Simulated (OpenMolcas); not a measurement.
**GeSiH6: excited-state calculation (part 1 of 3)**

System: GeSiH6, SMILES [SiH3][GeH3].
Method: CASSCF/ANO-S-VDZP (OpenMolcas 26.06).

The geometry comes from this level: PBE0-D4/def2-TZVP.

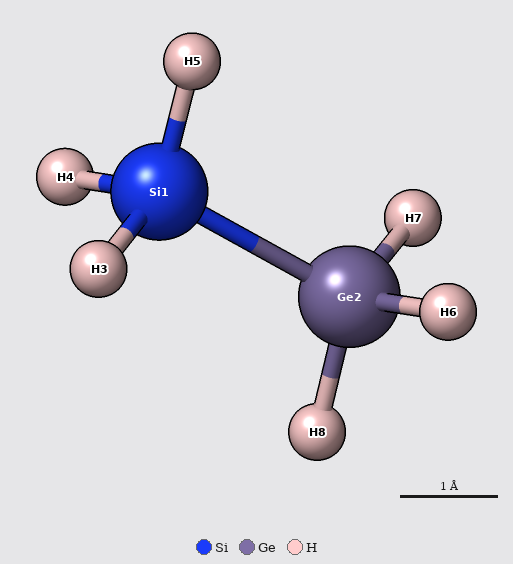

The structure (ball-and-stick view, seen at a tilt; atoms are numbered from 1 in the order of the input). Sticks mark near contacts.

## Input file
```
&GATEWAY
 COORD
 8
 angstrom
 Si      -0.516700       0.386500      -1.010200
 Ge       0.529700      -0.393800       0.977400
 H       -1.894900       0.857200      -0.710900
 H       -0.590800      -0.708400      -2.013300
 H        0.260800       1.514500      -1.587400
 H        0.619100       0.733600       2.019400
 H        1.954300      -0.890500       0.679100
 H       -0.269300      -1.556200       1.590100
 BASIS
 ANO-S-VDZP
 GROUP
 NoSym
 RICD

&SEWARD

&RASSCF
 FILEORB
 $CurrDir/step2.RasOrb
 SPIN
 1
 NACTEL
 6 0 0
 INACTIVE
 23
 RAS2
 6
 CIROOT
 5 5 1
 ORBLISTING
 Nothing
 ORBAPPEAR
 Compact

&RASSI
 NROFJOBIPHS
 1 all
```

Launch command:
```bash
export MOLCAS_MEM=1860
pymolcas step12.input > step12.log
```

## Log
```
--- Start Module: gateway ---

                                              &GATEWAY

                       available to each process: 1.9 GB of memory, 1 thread

++    Symmetry information:
      ---------------------

                    Character Table for C1

                             E
                    a        1  x, y, xy, Rz, z, xz, Ry, yz, Rx, I
--

++    Basis set information:
      ----------------------

      Basis set label: SI.ANO-S...4S3P1D.

      Electronic valence basis set:
      ------------------
      Associated Effective Charge  14.000000 au
      Associated Actual Charge     14.000000 au
      Nuclear Model: Point charge

      Shell  nPrim  nBasis  Cartesian Spherical Contaminant
         s      13       4        X
         p      10       3        X
         d       4       1                 X

      Basis set label: GE.ANO-S...5S4P2D.

      Electronic valence basis set:
      ------------------
      Associated Effective Charge  32.000000 au
      Associated Actual Charge     32.000000 au
      Nuclear Model: Point charge

      Shell  nPrim  nBasis  Cartesian Spherical Contaminant
         s      17       5        X
         p      15       4        X
         d       9       2                 X

      Basis set label: H.ANO-S...2S1P.

      Electronic valence basis set:
      ------------------
      Associated Effective Charge   1.000000 au
      Associated Actual Charge      1.000000 au
      Nuclear Model: Point charge

      Shell  nPrim  nBasis  Cartesian Spherical Contaminant
         s       7       2        X
         p       3       1        X
--

++    Molecular structure info:
      -------------------------

                    ************************************************
                    **** Cartesian Coordinates / bohr, angstrom ****
                    ************************************************

     Center  Label                x              y              z                     x              y              z
        1      SI1             -0.976421       0.730379      -1.909001             -0.516700       0.386500      -1.010200
        2      GE2              1.000988      -0.744174       1.847018              0.529700      -0.393800       0.977400
        3      H3              -3.580842       1.619873      -1.343406             -1.894900       0.857200      -0.710900
        4      H4              -1.116450      -1.338682      -3.804586             -0.590800      -0.708400      -2.013300
        5      H5               0.492841       2.861990      -2.999751              0.260800       1.514500      -1.587400
        6      H6               1.169929       1.386303       3.816113              0.619100       0.733600       2.019400
        7      H7               3.693092      -1.682801       1.283313              1.954300      -0.890500       0.679100
        8      H8              -0.508903      -2.940792       3.004854             -0.269300      -1.556200       1.590100

                    ***************************************
                    *    InterNuclear Distances / bohr    *
                    ***************************************

               1 SI1           2 GE2           3 H3            4 H4            5 H5            6 H6
    1 SI1      0.000000
    2 GE2      4.493566        0.000000
    3 H3       2.809645        6.063060        0.000000
    4 H4       2.809602        6.064455        4.569866        0.000000
    5 H5       2.809312        6.062492        4.569598        4.569816        0.000000
    6 H6       6.149308        2.905995        7.017480        8.410001        7.006576        0.000000
    7 H7       6.149688        2.906236        8.409365        7.009766        7.017220        4.711775
    8 H8       6.151588        2.906111        7.010267        7.021704        8.410175        4.711727

               7 H7            8 H8
    7 H7       0.000000
    8 H8       4.712006        0.000000

                    *******************************************
                    *    InterNuclear Distances / angstrom    *
                    *******************************************

               1 SI1           2 GE2           3 H3            4 H4            5 H5            6 H6
    1 SI1      0.000000
    2 GE2      2.377893        0.000000
    3 H3       1.486800        3.208433        0.000000
    4 H4       1.486777        3.209171        2.418269        0.000000
    5 H5       1.486624        3.208133        2.418127        2.418243        0.000000
    6 H6       3.254074        1.537786        3.713490        4.450381        3.707720        0.000000
    7 H7       3.254275        1.537914        4.450044        3.709409        3.713353        2.493364
    8 H8       3.255280        1.537848        3.709673        3.715726        4.450473        2.493339

               7 H7            8 H8
    7 H7       0.000000
    8 H8       2.493486        0.000000

                    **************************************
                    *    Valence Bond Angles / degree    *
                    **************************************
                          Atom centers                 Phi
                      3 H3       1 SI1      4 H4       108.83
                      3 H3       1 SI1      5 H5       108.83
                      4 H4       1 SI1      5 H5       108.84
                      6 H6       2 GE2      7 H7       108.32
                      6 H6       2 GE2      8 H8       108.32
                      7 H7       2 GE2      8 H8       108.33
--

            Nuclear Potential Energy            172.84835415 au

--- Stop Module: gateway /rc=_RC_ALL_IS_WELL_ ---
--- Module gateway spent 1 second ---

--- Start Module: seward ---

                                              &SEWARD

                       available to each process: 1.9 GB of memory, 1 thread

               SEWARD will generate:
                  Multipole Moment integrals up to order  2
                  Kinetic Energy integrals
                  Nuclear Attraction integrals (point charge)
                  One-Electron Hamiltonian integrals
                  Velocity integrals
                  Orbital angular momentum around (  0.4338  -0.3212   0.7697 )
                  Velocity quadrupole around (  0.4338  -0.3212   0.7697 )
                  RI decomposed two-electron repulsion integrals stored Cholesky style
                   - acCD auxiliary basis
                   - CD Threshold:   1.00E-04

                   Integrals are discarded if absolute value <: 1.00E-14
                   Integral cutoff threshold is set to       <: 1.00E-16

            Nuclear Potential Energy            172.84835415 au

      Basis set specifications :
      Symmetry species         a
      Basis functions           75

--- Stop Module: seward /rc=_RC_ALL_IS_WELL_ ---
--- Module seward spent 1 second ---

--- Start Module: rasscf ---

                                              &RASSCF

                       available to each process: 1.9 GB of memory, 1 thread

      Header of the ONEINT file:
      --------------------------

      OrdInt status: non-squared

      Cartesian coordinates in angstrom:
      -----------------------------------------------------
      No.  Label        X            Y            Z
      -----------------------------------------------------
       1   SI1       -0.51670000   0.38650000  -1.01020000
       2   GE2        0.52970000  -0.39380000   0.97740000
       3   H3        -1.89490000   0.85720000  -0.71090000
       4   H4        -0.59080000  -0.70840000  -2.01330000
       5   H5         0.26080000   1.51450000  -1.58740000
       6   H6         0.61910000   0.73360000   2.01940000
       7   H7         1.95430000  -0.89050000   0.67910000
       8   H8        -0.26930000  -1.55620000   1.59010000
      -----------------------------------------------------
      Nuclear repulsion energy =  172.84835415

++    Wave function specifications:
      -----------------------------

      Number of closed shell electrons          46
      Number of electrons in active shells       6
      Max number of holes in RAS1 space          0
      Max nr of electrons in RAS3 space          0
      Number of inactive orbitals               23
      Number of active orbitals                  6
      Number of secondary orbitals              46
      Spin quantum number                      0.0
      State symmetry                             1
--

++    Orbital specifications:
      -----------------------

      Symmetry species                           1
                                                 a
      Frozen orbitals                            0
      Inactive orbitals                         23
      Active orbitals                            6
      RAS1 orbitals                              0
      RAS2 orbitals                              6
      RAS3 orbitals                              0
      Secondary orbitals                        46
      Deleted orbitals                           0
      Number of basis functions                 75
--

++    CI expansion specifications:
      ----------------------------

      Number of CSFs                           175
      Number of spin combinations              210
      Number of determinants                   400
      Number of root(s) required                 5
      Root chosen for geometry opt.              5
      CI roots used                              1     2     3     4     5
      weights                                0.200 0.200 0.200 0.200 0.200
      highest root included in the CI            5
      max. size of the explicit Hamiltonian    175
--

++    Optimization specifications:
      ----------------------------

      RASSCF algorithm: LK RI/DF
      Maximum number of macro iterations       200
      Maximum number of SX iterations          100
      Threshold for RASSCF energy            1.000E-08
      Threshold for max MO rotation          1.000E-01
      Threshold for max BLB element          1.000E-04
      Level shift parameter                  5.000E-01
      Make Quasi-Newton update
--

      The MO-coefficients are taken from the file:
      step2.RasOrb
      Title: RASSCF average (pseudo-natural) orbitals

      Total molecular charge    0.00

      ************************************************************************************************************************
      *                                            Wave function control section                                             *
      ************************************************************************************************************************

                                         RASSCF iterations: Energy and convergence statistics
                                         ----------------------------------------------------

          iter iter root      energy       change     param      element    value   shift minimum  type update hh:mm:ss
 Nr of preliminary CI iterations:   1
      Total energies have been shifted. Add                -2000.00 au
        1   1    3    0  -367.55207465    0.00E+00  -1.70E-05   22  36 1 -4.85E-06   0.34   0.00    SX    NO    0:00:00
        2   1    3    0  -367.55207465   -4.01E-10   1.16E-05   22  36 1 -2.52E-06   0.34   0.00    SX    NO    0:00:00
        3   1    3    0  -367.55207465   -1.53E-10   9.22E-06   22  36 1 -1.40E-06   0.34   0.00    SX    NO    0:00:00
        4   1    3    0  -367.55207465   -8.50E-11  -7.67E-06   28  32 1 -9.31E-07   0.34   0.00    SX    NO    0:00:00
      Convergence after  4 iterations
        5   1    3    0  -367.55207465   -4.50E-11  -7.67E-06   28  32 1 -8.14E-07   0.34   0.00    SX    NO    0:00:00

      ************************************************************************************************************************
                                                      Wave function printout:
                       occupation of active orbitals, and spin coupling of open shells (u,d: Spin up or down)
      ************************************************************************************************************************

      Note: transformation to natural orbitals
      has been made, which may change the order of the CSFs.

      printout of CI-coefficients larger than  0.05 for root  1
      energy=   -2367.823107
      conf/sym  111111     Coeff  Weight
             1  222000  -0.99127 0.98262
            39  ud20ud   0.06439 0.00415
            46  022002   0.06657 0.00443

      printout of CI-coefficients larger than  0.05 for root  2
      energy=   -2367.511697
      conf/sym  111111     Coeff  Weight
             2  22ud00  -0.97177 0.94433
             5  2u2d00   0.11241 0.01264
             9  u220d0  -0.11613 0.01349
            11  220200   0.05665 0.00321
            36  ud2ud0  -0.05209 0.00271
            44  022u0d  -0.05555 0.00309
            50  u2udd0  -0.05240 0.00275
            83  ududud   0.06517 0.00425
            94  02ud02   0.06371 0.00406

      printout of CI-coefficients larger than  0.05 for root  3
      energy=   -2367.498918
      conf/sym  111111     Coeff  Weight
             3  22u0d0   0.97526 0.95113
             8  u22d00  -0.11651 0.01357
            10  u2200d   0.07413 0.00550
            21  2ud0ud   0.05269 0.00278
            28  u2d002   0.05724 0.00328
            37  ud2020   0.06130 0.00376
            95  02u0d2  -0.06862 0.00471

      printout of CI-coefficients larger than  0.05 for root  4
      energy=   -2367.471022
      conf/sym  111111     Coeff  Weight
             3  22u0d0  -0.11708 0.01371
             8  u22d00  -0.96520 0.93161
            18  2udud0  -0.07707 0.00594
            23  u2d200  -0.06004 0.00360
            26  u2du0d  -0.08017 0.00643
            30  202ud0   0.05386 0.00290
            38  ud2u0d   0.13072 0.01709
            42  022ud0   0.09200 0.00846
```

Time and hardware: the OpenMolcas run behind this (8 atoms in its input) took 6.6 s on one thread of Intel Xeon Platinum 8375C (Ice Lake). The host was shared, so the time is rough.
